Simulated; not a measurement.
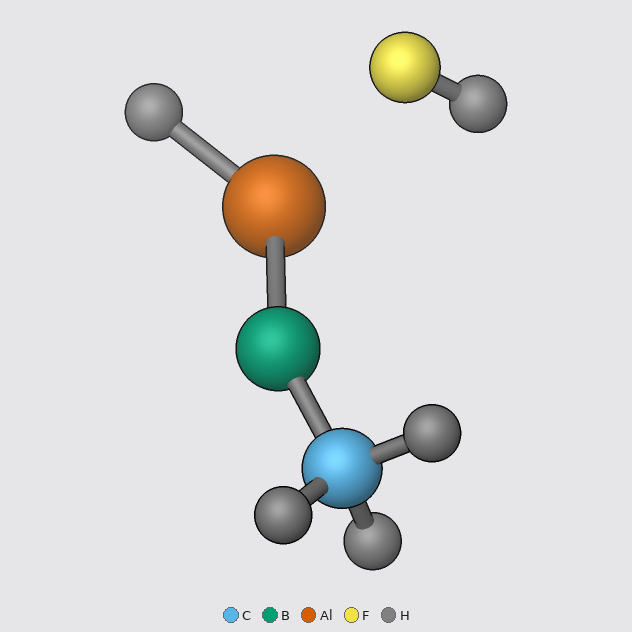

The computed structure is the end point of a PBE0-D4/def2-TZVP optimisation. No frequency run is at hand to confirm it as a minimum. Method: RKS PBE0-D4/def2-TZVPP.

What does the calculation give?

The species is CH₅AlBF.
- HOMO energy (Kohn–Sham orbital): −4.62 eV
- LUMO energy (Kohn–Sham orbital): −2.32 eV
- HOMO–LUMO gap: 2.29 eV
- dispersion correction: −11.4 kJ/mol

Timing: the PBE0-D4/def2-TZVPP run behind this (9 atoms in its input) took 2.7 s (wall time) on 2 threads of AMD EPYC 7R32. The host was shared with other jobs. The program was a development build.
